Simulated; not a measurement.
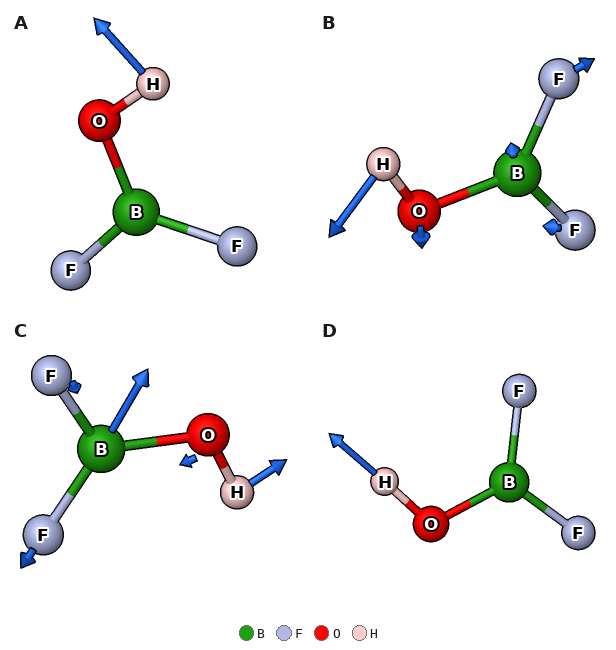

4 normal modes of one molecule or complex, as arrows. Harmonic vibrations computed with RKS PBE0-D4/def2-TZVP at a stationary point of the same level.

### Match the panels to the wavenumbers 443 cm⁻¹, 1005 cm⁻¹, 1451 cm⁻¹, 3903 cm⁻¹.

A: 1005 cm⁻¹, B–O–H bending
B: 443 cm⁻¹, F–B–O bending
C: 1451 cm⁻¹
D: 3903 cm⁻¹, O–H stretching

Time and hardware: the PBE0-D4/def2-TZVP vibrational analysis behind this (5 atoms in its input) took 17 s (wall time) on 4 threads of Arm Neoverse V1. The host was shared with other jobs. The program was a development build.
